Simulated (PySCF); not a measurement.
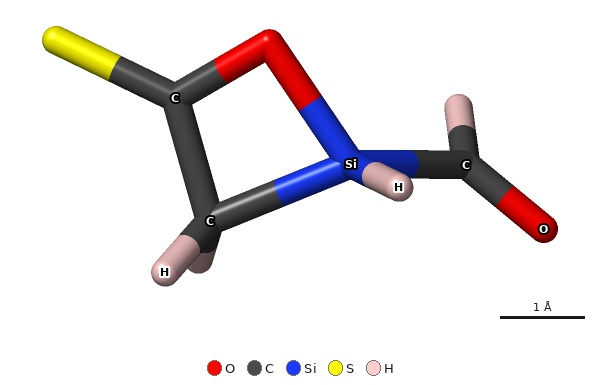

**Figure 1.** The structure (stick view, seen at a tilt). Bond lengths as drawn: C–C 1.53 Å, C–H 1.10 to 1.12 Å, C–O 1.21 to 1.36 Å, C–S 1.61 Å, C–Si 1.88 to 1.92 Å, H–Si 1.48 Å and O–Si 1.74 Å.

C$_{3}$H$_{4}$O$_{2}$SSi: core-level calculation

The run: core-level calculation of C$_{3}$H$_{4}$O$_{2}$SSi. Method and program: delta-SCF UKS HF, pcX-2 on the ionised atom, pcseg-1 elsewhere, spin-free X2C (PySCF 2.14.0).

The run did not end well.

## The input
```
{"job": {"kind": "xps", "xc": "HF"}, "charge": 0, "multiplicity": 1}
O     -2.978462    -0.711982     0.008173
C     -2.036842    -0.462629     0.719605
Si    -0.569940     0.551292     0.012888
C      1.045666    -0.369020    -0.269867
C      1.514125     0.438817     0.939321
S      2.930471     0.424572     1.710824
O      0.446702     1.209992     1.260167
H     -1.990492    -0.852783     1.772979
H     -1.050629     1.566937    -0.955387
H      1.612514    -0.122189    -1.179895
H      1.094875    -1.455800    -0.113703
```

The first line tells a small driver script what to run in PySCF; the rest is the geometry in Å.

Machine: 1 CPU thread, shared host.

Run as:
```bash
OMP_NUM_THREADS=1 python <driver script> task.json out
```

## Output
```
ground state, core basis on atom 0 (O), 157 functions
  cycle   1  E = -953.42359397  |g| = 9.94e-01
  cycle   2  E = -953.54196524  |g| = 8.44e-01
  cycle   3  E = -953.68425510  |g| = 8.37e-02
  cycle   4  E = -953.68759779  |g| = 4.16e-02
  cycle   5  E = -953.68816471  |g| = 1.33e-02
  cycle   6  E = -953.68828597  |g| = 7.43e-03
  cycle   7  E = -953.68832149  |g| = 2.42e-03
  cycle   8  E = -953.68832594  |g| = 6.65e-04
  cycle   9  E = -953.68832629  |g| = 1.74e-04
  E(ground) = -953.68832629 Eh
hole in O 1s of atom 0
  cycle   1  E = -933.06971305  |g| = 2.19e+00
[... 325 cycles left out ...]
  cycle   4  E = -933.90920671  |g| = 7.25e-02
  cycle   5  E = -933.91184870  |g| = 1.79e-02
  cycle   6  E = -933.91228727  |g| = 8.90e-03
  cycle   7  E = -933.91242026  |g| = 4.60e-03
  cycle   8  E = -933.91246704  |g| = 3.43e-03
  cycle   9  E = -933.91250123  |g| = 3.47e-03
  cycle  10  E = -933.91247380  |g| = 3.29e-03
  cycle  11  E = -933.91231175  |g| = 1.63e-03
  cycle  12  E = -933.91228010  |g| = 6.44e-04
  cycle  13  E = -933.91227957  |g| = 2.86e-04
  E(ion) = -933.91227957 Eh   <S^2> = 0.7722   hole on atom = 1.000   binding energy = 538.340 eV
```

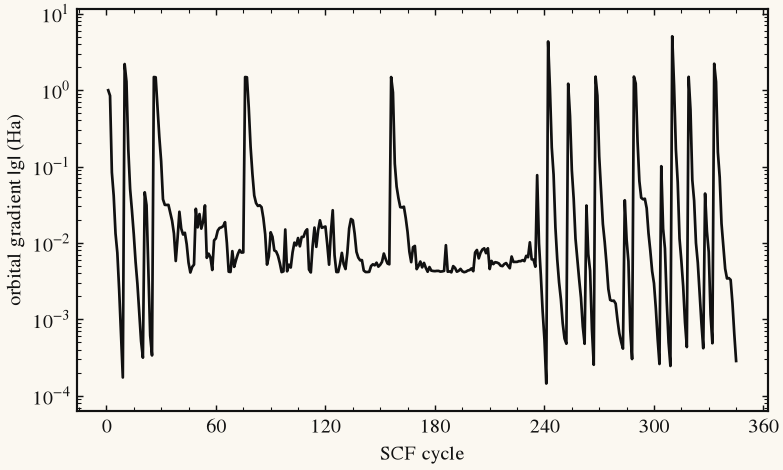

**Figure 2.** Convergence of the self-consistent field: orbital gradient |g| against the SCF cycle. All cycles printed in the log are drawn one after another.

## What the run reported

```tsv
quantity	value
outcome	not converged
wall time	2.2 min
peak memory	0.67 GiB
```

## Diagnosis

The run did not converge. At least one of its steps failed, so the values that rest on that step are not results. The core-hole state is spin-contaminated. Checks after the run noted: C1s on atom 1: valence filled by overlap, may be an excited ion; C1s on atom 1: not converged or hole moved.

Hardware used: one thread of Arm Neoverse V1. The machine was shared with other jobs.
